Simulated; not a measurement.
# ClFH4W: molecular dynamics, part 2 of 2

Aim: follow the molecule's vibrations and see whether its bonds hold. The start is relaxed first. Runs: 250 steps of 0.5 fs under a Langevin thermostat at 200 K; 250 steps of 0.25 fs at constant energy, with velocities drawn for 700 K.

RKS r2SCAN/def2-SVP. The steps go on from the part before.

## Step 6: Positions and forces

Positions (Å) and forces (eV/Å):

```xyz
7
time_fs=15.5 T=83 dE=0.1076
W     0.071    0.075   -0.114   -0.384    1.955    0.078
Cl    1.181    1.176    1.669   -0.149   -0.198   -0.227
H     0.991   -1.087    0.663   -0.106    0.020    0.144
H    -1.154    1.067    0.584    0.623   -0.583    0.005
H    -1.560   -0.425   -0.194    0.278    0.122   -0.163
H    -0.307   -1.493   -0.379   -0.063   -0.907   -0.142
F     0.724    0.819   -1.666   -0.200   -0.408    0.304
7
time_fs=31.0 T=204 dE=0.1017
W     0.074    0.070   -0.121   -0.269    0.244    0.599
Cl    1.204    1.140    1.670   -0.232    0.006   -0.290
H     0.949   -1.042    0.724    0.387   -0.228    0.053
H    -1.071    1.030    0.627   -0.112   -0.228    0.028
H    -1.534   -0.531   -0.204    0.339    0.291   -0.015
H    -0.159   -1.601   -0.265   -0.195    0.181   -0.259
F     0.672    0.836   -1.673    0.082   -0.266   -0.116
7
time_fs=47.0 T=183 dE=0.1071
W     0.080    0.076   -0.134    1.069   -0.296   -0.094
Cl    1.184    1.134    1.624    0.137    0.363    0.264
H     1.118   -0.959    0.576    0.366   -0.479    0.167
H    -1.050    0.881    0.774   -0.286    0.047   -0.047
H    -1.444   -0.499   -0.213   -1.037   -0.230   -0.094
H    -0.154   -1.626   -0.278   -0.047    0.595   -0.121
F     0.669    0.820   -1.702   -0.202    0.001   -0.075
7
time_fs=62.5 T=285 dE=0.1163
W     0.095    0.088   -0.149   -0.589    0.670   -0.829
Cl    1.168    1.157    1.608    0.620    0.061    0.373
H     1.181   -1.066    0.318    0.149   -0.122    0.529
H    -1.004    0.850    0.870   -0.106   -0.257   -0.275
H    -1.563   -0.341   -0.282    0.494   -0.070   -0.048
H    -0.200   -1.526   -0.439   -0.295   -0.339   -0.007
F     0.645    0.855   -1.724   -0.273    0.057    0.256
7
time_fs=78.0 T=165 dE=0.1289
W     0.102    0.098   -0.157   -0.075   -0.470   -0.623
Cl    1.175    1.149    1.638    0.117   -0.028    0.125
H     1.146   -1.140    0.339   -0.317    0.200    0.270
H    -1.160    0.734    0.706   -0.057    0.191    0.495
H    -1.505   -0.262   -0.531    0.111   -0.228   -0.044
H    -0.276   -1.449   -0.691   -0.065   -0.314    0.218
F     0.616    0.855   -1.712    0.286    0.649   -0.441
7
time_fs=94.0 T=150 dE=0.0977
W     0.106    0.109   -0.170   -0.623   -1.322    0.932
Cl    1.197    1.154    1.632    0.087   -0.043   -0.094
H     1.017   -1.157    0.488    0.076    0.289   -0.262
H    -1.093    0.724    0.824   -0.085    0.195   -0.220
H    -1.461   -0.376   -0.544   -0.160    0.214    0.083
H    -0.368   -1.468   -0.629    0.308    0.132    0.162
F     0.592    0.893   -1.722    0.396    0.536   -0.600
7
time_fs=109.5 T=206 dE=0.0414
W     0.106    0.123   -0.179    1.381    1.173   -0.772
Cl    1.260    1.157    1.633   -0.213   -0.236   -0.307
H     1.113   -1.048    0.435    0.009   -0.102    0.168
H    -1.028    0.898    0.722   -0.352    0.093    0.330
H    -1.474   -0.328   -0.393   -0.468   -0.159   -0.007
H    -0.225   -1.464   -0.551   -0.115   -0.381   -0.049
F     0.656    0.975   -1.726   -0.242   -0.387    0.638
7
time_fs=125.0 T=161 dE=0.2173
W     0.102    0.134   -0.192   -0.175    0.517    2.865
Cl    1.315    1.138    1.667   -0.609   -0.333   -0.762
H     1.147   -1.050    0.445   -0.331    0.417   -0.039
H    -1.102    0.952    0.682    0.415   -0.136   -0.008
H    -1.549   -0.412   -0.267    0.702    0.263   -0.161
H    -0.187   -1.440   -0.390   -0.302   -1.267   -0.476
F     0.710    0.943   -1.664    0.299    0.539   -1.419
```

Reading of run 1. Against a set 200 K the second half averages 185 K with a spread of 48 K. The bonding pattern survives the run.

## Step 7: Run 2

250 steps of 0.25 fs at constant energy, with velocities drawn for 700 K, starting from the last frame of an earlier run, with new velocities.

Input file input.yaml:

```yaml
crystal:
  periodic: [false, false, false]
  atoms:
    - { symbol: W, position_ang: [0.10254, 0.133782, -0.191551] }
    - { symbol: Cl, position_ang: [1.314914, 1.138082, 1.666503] }
    - { symbol: H, position_ang: [1.146745, -1.049496, 0.445157] }
    - { symbol: H, position_ang: [-1.102268, 0.951574, 0.681683] }
    - { symbol: H, position_ang: [-1.549282, -0.411553, -0.267035] }
    - { symbol: H, position_ang: [-0.187046, -1.439654, -0.389593] }
    - { symbol: F, position_ang: [0.709768, 0.943223, -1.66438] }
basis:
  gaussian: { orbitals: def2-SVP }
hamiltonian:
  xc: r2scan
md:
  timestep: 0.25
  n_steps: 250
  ensemble: nve
  temperature: 700.0
  initial_velocities: maxwell_boltzmann
  seed: 360885
```

The run is started by

```
$ dft run input.yaml --threads 2 --pin off --max-ram 3072MiB --backend cpu --events-out ev --progress --plain --runs-dir out
```

Log (excerpt; [...] marks lines left out):

```text
Warning: RAYON_NUM_THREADS=2 ignored (pool sized by the plan → 2); use --threads N
[...]
Functional definition: r2SCAN
[...]
882 factors; their error is unknown
[...]
mean field -17123.88309438 eV, -629.2910967335 hartree, gradient 3.7e-5 eV, S^2 0.000000; 0 other end points of the search recorded, 0 dependent functions left out
[...]
reference -17123.88311461 eV, -629.2910974772 hartree; 22, 22 occupied and 62, 62 virtual orbitals, 882 factors
md step     0: t =     0.00 fs  T =   700.0 K  F+E_penalty+E_count = -17123.88309438 eV  E_kin = 0.452410 eV  conserved = -17123.43068438 eV  (30 SCF iters)
[...]
md step    18: t =     4.50 fs  T =   356.2 K  F+E_penalty+E_count = -17123.66059198 eV  E_kin = 0.230194 eV  conserved = -17123.43039749 eV  (32 SCF iters)
[...]
md step    36: t =     9.00 fs  T =   398.2 K  F+E_penalty+E_count = -17123.68787280 eV  E_kin = 0.257382 eV  conserved = -17123.43049042 eV  (35 SCF iters)
[...]
md step    54: t =    13.50 fs  T =   597.0 K  F+E_penalty+E_count = -17123.81638005 eV  E_kin = 0.385821 eV  conserved = -17123.43055876 eV  (33 SCF iters)
[...]
md step    72: t =    18.00 fs  T =   451.5 K  F+E_penalty+E_count = -17123.72194454 eV  E_kin = 0.291775 eV  conserved = -17123.43016926 eV  (34 SCF iters)
md step    73: t =    18.25 fs  T =   418.1 K  F+E_penalty+E_count = -17123.70031851 eV  E_kin = 0.270201 eV  conserved = -17123.43011714 eV  (34 SCF iters)
md step    74: t =    18.50 fs  T =   392.5 K  F+E_penalty+E_count = -17123.68377328 eV  E_kin = 0.253691 eV  conserved = -17123.43008216 eV  (34 SCF iters)
```

## Step 8: The output, continued: dynamics from the last frame of an earlier run

The log, continued (excerpt; [...] marks lines left out):

```text
md step    75: t =    18.75 fs  T =   375.7 K  F+E_penalty+E_count = -17123.67286321 eV  E_kin = 0.242798 eV  conserved = -17123.43006563 eV  (31 SCF iters)
[...]
md step    99: t =    24.75 fs  T =   621.5 K  F+E_penalty+E_count = -17123.83222180 eV  E_kin = 0.401651 eV  conserved = -17123.43057118 eV  (34 SCF iters)
[...]
md step   123: t =    30.75 fs  T =   841.1 K  F+E_penalty+E_count = -17123.97436666 eV  E_kin = 0.543574 eV  conserved = -17123.43079284 eV  (33 SCF iters)
[...]
md step   147: t =    36.75 fs  T =   410.1 K  F+E_penalty+E_count = -17123.69532140 eV  E_kin = 0.265030 eV  conserved = -17123.43029174 eV  (34 SCF iters)
[...]
md step   170: t =    42.50 fs  T =   216.7 K  F+E_penalty+E_count = -17123.57024500 eV  E_kin = 0.140032 eV  conserved = -17123.43021264 eV  (35 SCF iters)
md step   171: t =    42.75 fs  T =   178.1 K  F+E_penalty+E_count = -17123.54524639 eV  E_kin = 0.115099 eV  conserved = -17123.43014734 eV  (33 SCF iters)
```

## Step 9: The output, continued: dynamics from the last frame of an earlier run

Output, continued (excerpt; [...] marks lines left out):

```text
md step   172: t =    43.00 fs  T =   146.7 K  F+E_penalty+E_count = -17123.52488733 eV  E_kin = 0.094797 eV  conserved = -17123.43009052 eV  (36 SCF iters)
[...]
md step   191: t =    47.75 fs  T =   712.3 K  F+E_penalty+E_count = -17123.89113854 eV  E_kin = 0.460357 eV  conserved = -17123.43078136 eV  (31 SCF iters)
[...]
md step   210: t =    52.50 fs  T =   303.7 K  F+E_penalty+E_count = -17123.62635204 eV  E_kin = 0.196256 eV  conserved = -17123.43009558 eV  (31 SCF iters)
[...]
md step   229: t =    57.25 fs  T =   678.0 K  F+E_penalty+E_count = -17123.86886541 eV  E_kin = 0.438213 eV  conserved = -17123.43065267 eV  (31 SCF iters)
[...]
md step   248: t =    62.00 fs  T =   505.3 K  F+E_penalty+E_count = -17123.75696592 eV  E_kin = 0.326560 eV  conserved = -17123.43040585 eV  (35 SCF iters)
md step   249: t =    62.25 fs  T =   551.8 K  F+E_penalty+E_count = -17123.78709971 eV  E_kin = 0.356626 eV  conserved = -17123.43047390 eV  (34 SCF iters)
[...]
md step   250: t =    62.50 fs  T =   597.3 K  F+E_penalty+E_count = -17123.81656442 eV  E_kin = 0.386028 eV  conserved = -17123.43053661 eV  (32 SCF iters)
Total energy: -17123.81658499 eV, -629.2886525588 hartree
Atom 0 at     0.110663     0.130017    -0.170632 Å, force     0.094387     0.428659    -0.863894 eV/Å
Atom 1 at     1.261453     1.123148     1.572007 Å, force     0.303911    -0.037806     0.255867 eV/Å
Atom 2 at     1.073018    -1.096253     0.299319 Å, force     0.235738    -0.885462     0.233908 eV/Å
Atom 3 at    -1.046618     0.757888     0.882308 Å, force     0.204012     0.091824    -0.124369 eV/Å
Atom 4 at    -1.496074     0.048341    -0.383720 Å, force    -1.013764    -0.511289    -0.509270 eV/Å
Atom 5 at    -0.604745    -1.503123    -0.524456 Å, force     0.642498     1.206899     0.426860 eV/Å
Atom 6 at     0.751218     0.999246    -1.680042 Å, force    -0.466782    -0.292825     0.580896 eV/Å
Dipole moment:    -0.165078    -0.074997    -0.138054 e Å
```

Run time: 22 min. Hardware: 2 threads of Arm Neoverse N1, shared host; peak memory 0.2 GiB.

## Step 10: What the atoms did

The trajectory, every 18 steps (energies from step 0):

| time (fs) | T (K) | potential energy change (meV/atom) | total energy change (meV/atom) |
| --- | --- | --- | --- |
| 0.0 | 700 | 0.0 | 0.00 |
| 4.5 | 356 | 31.8 | 0.04 |
| 9.0 | 398 | 27.9 | 0.03 |
| 13.5 | 597 | 9.5 | 0.02 |
| 18.0 | 451 | 23.0 | 0.07 |
| 22.5 | 731 | -2.8 | 0.01 |
| 27.0 | 310 | 36.1 | 0.09 |
| 31.5 | 871 | -15.8 | -0.02 |
| 36.0 | 335 | 33.8 | 0.08 |
| 40.5 | 583 | 10.8 | 0.00 |
| 45.0 | 244 | 42.2 | 0.07 |
| 49.5 | 584 | 10.7 | 0.02 |
| 54.0 | 531 | 15.7 | 0.03 |
| 58.5 | 466 | 21.7 | 0.05 |
| 62.5 | 597 | 9.5 | 0.02 |

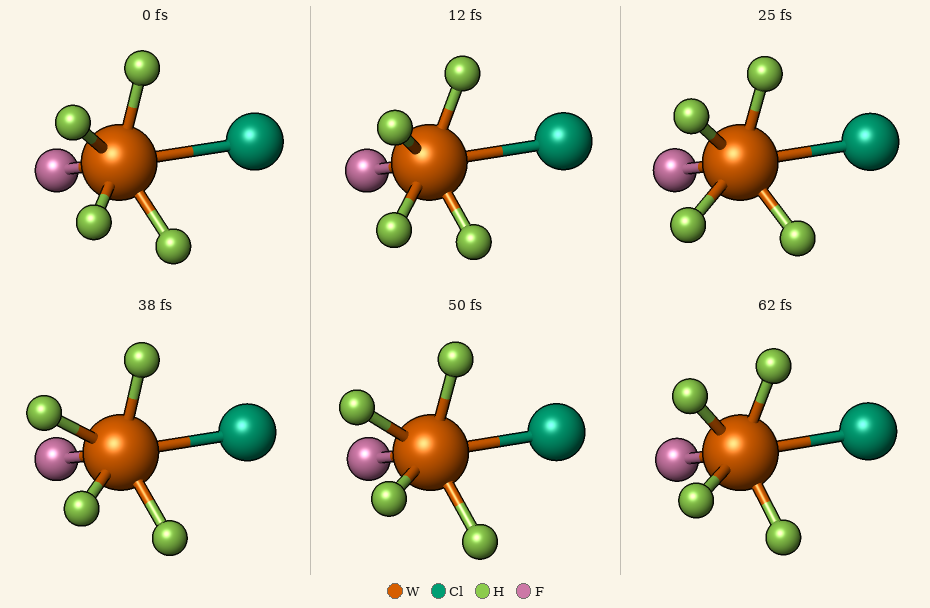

Six frames of the run, seen from a chosen angle. Sticks join atoms within a bonding distance in each frame.

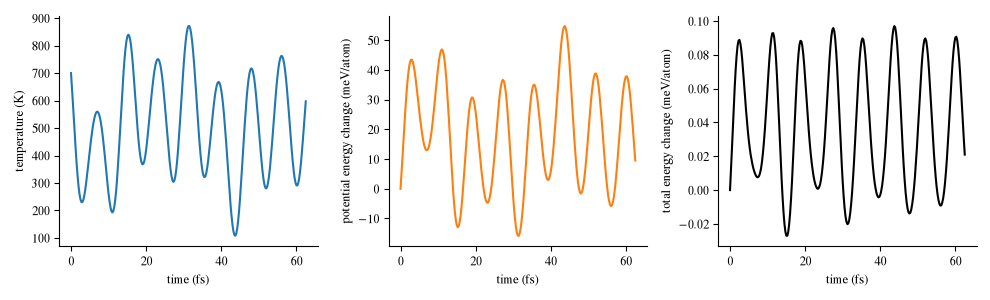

Time series of the run, each on its own scale.

## Step 11: Snapshots as a file

Extended XYZ, with forces in eV/Å:

```xyz
7
time_fs=7.8 T=535 dE=0.1069
W     0.101    0.134   -0.191    0.823   -2.100    2.334
Cl    1.310    1.142    1.659   -0.361   -0.560   -0.828
H     1.071   -1.157    0.340   -0.011    0.574    0.292
H    -0.949    1.014    0.749   -0.303   -0.121    0.015
H    -1.462   -0.494   -0.118   -0.292    0.295   -0.307
H    -0.187   -1.606   -0.447    0.040    1.268   -0.057
F     0.725    0.951   -1.656    0.103    0.643   -1.449
7
time_fs=15.5 T=836 dE=-0.0879
W     0.102    0.131   -0.184    0.614    0.885    1.024
Cl    1.299    1.137    1.638   -0.113   -0.453   -0.536
H     1.076   -1.083    0.432   -0.023    0.118    0.061
H    -0.930    1.002    0.816   -0.202   -0.294   -0.341
H    -1.521   -0.426   -0.127    0.284    0.313   -0.283
H    -0.226   -1.448   -0.582   -0.108   -0.378   -0.041
F     0.743    0.975   -1.688   -0.452   -0.191    0.115
7
time_fs=23.5 T=744 dE=-0.0286
W     0.105    0.131   -0.174    0.651    0.152   -1.280
Cl    1.285    1.124    1.608   -0.080   -0.019   -0.075
H     1.107   -1.021    0.576   -0.507   -0.067   -0.494
H    -1.052    0.876    0.754    0.014    0.221    0.070
H    -1.551   -0.240   -0.291    0.270   -0.203   -0.210
H    -0.321   -1.469   -0.761    0.351    0.642    0.589
F     0.748    0.995   -1.718   -0.699   -0.727    1.399
7
time_fs=31.2 T=871 dE=-0.1106
W     0.110    0.133   -0.167   -0.344    0.480   -1.784
Cl    1.271    1.111    1.578    0.101    0.237    0.435
H     0.974   -1.110    0.546   -0.020   -0.102   -0.184
H    -1.160    0.832    0.699    0.387    0.043    0.019
H    -1.506   -0.160   -0.598    0.142   -0.233    0.065
H    -0.302   -1.437   -0.708    0.032    0.192    0.234
F     0.733    0.994   -1.707   -0.298   -0.617    1.215
7
time_fs=39.0 T=664 dE=0.0235
W     0.115    0.138   -0.166   -0.940   -2.059   -1.062
Cl    1.259    1.102    1.554    0.367    0.502    0.869
H     0.891   -1.279    0.461    0.029    0.941   -0.130
H    -1.123    0.853    0.697   -0.096    0.001    0.096
H    -1.455   -0.216   -0.845    0.372    0.273    0.667
H    -0.310   -1.459   -0.574   -0.221    0.198   -0.199
F     0.709    0.975   -1.664    0.491    0.145   -0.240
7
time_fs=47.0 T=645 dE=0.0353
W     0.117    0.139   -0.168   -1.563   -2.198    0.255
Cl    1.252    1.101    1.545    0.487    0.609    1.020
H     0.943   -1.185    0.386    0.359   -0.104    0.220
H    -1.120    0.861    0.742    0.132   -0.260   -0.114
H    -1.394   -0.160   -0.815   -0.634    0.173    0.259
H    -0.442   -1.486   -0.568    0.223    0.848    0.101
F     0.701    0.961   -1.627    0.997    0.933   -1.740
7
time_fs=54.8 T=658 dE=0.0271
W     0.116    0.135   -0.170   -1.050   -0.504    0.322
Cl    1.253    1.109    1.553    0.428    0.351    0.739
H     1.152   -1.149    0.418   -0.901    0.429   -0.490
H    -1.107    0.781    0.774    0.072    0.125    0.152
H    -1.581   -0.015   -0.630    1.022   -0.094    0.194
H    -0.552   -1.333   -0.567    0.027   -0.863    0.047
F     0.720    0.972   -1.640    0.401    0.556   -0.963
7
time_fs=62.5 T=597 dE=0.0665
W     0.111    0.130   -0.171    0.094    0.429   -0.864
Cl    1.262    1.123    1.572    0.304   -0.038    0.256
H     1.073   -1.096    0.299    0.236   -0.885    0.234
H    -1.047    0.758    0.882    0.204    0.092   -0.124
H    -1.496    0.048   -0.384   -1.014   -0.511   -0.509
H    -0.605   -1.503   -0.524    0.642    1.207    0.427
F     0.751    0.999   -1.680   -0.467   -0.293    0.581
```

On run 2: The temperature starts at 700 K and averages 492 K in the second half, where it ranges from 108 to 871 K. The total energy strays from its start by at most 0.10 meV/atom, 0.2 % of the mean kinetic energy, so a step of 0.25 fs is short enough over this time. The bonding pattern survives the run.

## Step 12: Outcome

What follows sums up all 2 parts.

| quantity | value |
| --- | --- |
| relaxation of the start | 15 moves, 5.071 eV lower |
| run 1: length | 250 steps of 0.5 fs |
| run 1: temperature, first and last step | 171 and 161 K |
| run 1: temperature, second half | mean 185 K, from 82 to 326 K |
| run 1: potential energy, second half | +16 meV/atom from this run's first step |
| run 1: bonds formed or broken | 0 |
| run 2: length | 250 steps of 0.25 fs |
| run 2: temperature, first and last step | 700 and 597 K |
| run 2: temperature, second half | mean 492 K, from 108 to 871 K |
| run 2: potential energy, second half | +19 meV/atom from this run's first step |
| run 2: largest change of the total energy | 0.10 meV/atom |
| run 2: bonds formed or broken | 0 |

What this shows: Mean temperatures of the second halves: 185 K, 492 K. No bond formed or broke in any run. 62 fs on 7 atoms is far too short and small for converged averages. The nuclei move classically, without zero-point motion, which matters most for hydrogen.
